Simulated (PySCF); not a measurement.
```xyz
14

C    -2.2477   -0.3889   -0.3183
C    -1.1100    0.5895   -0.1091
C     0.2433   -0.0714   -0.1208
O     0.4472   -1.2460   -0.2814
O     1.2230    0.8220    0.0725
C     2.5396    0.3024    0.0773
H    -2.2555   -1.1581    0.4672
H    -2.1462   -0.9116   -1.2803
H    -3.2172    0.1293   -0.3059
H    -1.0957    1.3764   -0.8820
H    -1.2018    1.1316    0.8470
H     2.6625   -0.4531    0.8682
H     2.7800   -0.1698   -0.8874
H     3.2076    1.1530    0.2587
```

Geometry: PBE0-D3(BJ)/def2-SVP.

Method: PySCF, WP04/pcSseg-1, SCF density, in a chloroform solvent model, non-relativistic.

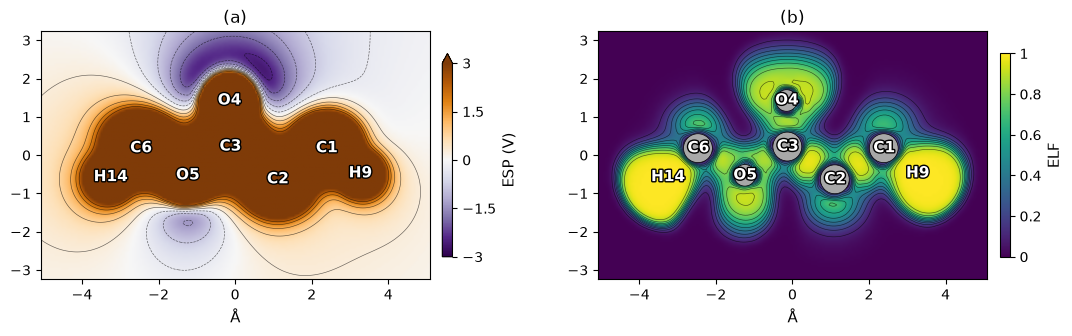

C₄H₈O₂ (SMILES CCC(=O)OC). (a) molecular electrostatic potential; (b) electron localisation function on the plane of atoms C1, C2 and C3. Grey discs cover the atomic cores in the ELF map.

Question: Read the bonding off the picture.

Answer: The section cuts through C, O and H sites. C–O (1.20 Å): the ELF peaks at about 0.85 between the atoms: a short, multiple covalent bond. C–C (1.51 Å): the ELF peaks at about 0.95 between the atoms (a shared electron pair). C–H (1.10 Å): the ELF climbs to about 1 towards the hydrogen, as it does in any bond to H; an ordinary covalent bond to hydrogen. C–O (1.34 Å): the ELF peaks at about 0.85 between the atoms, as expected for a shared but strongly polarised pair. The ELF also peaks beside O5 and O4, away from the bonds: lone-pair regions. Outside the dense part of the molecule the potential is most negative (−2.6 V) near O4.

The WP04/pcSseg-1 NMR shielding run behind this (14 atoms in its input) took 16 s on one thread of Arm Neoverse V2, with a peak memory of 0.82 GiB. The host was shared with other jobs, which can slow a run.
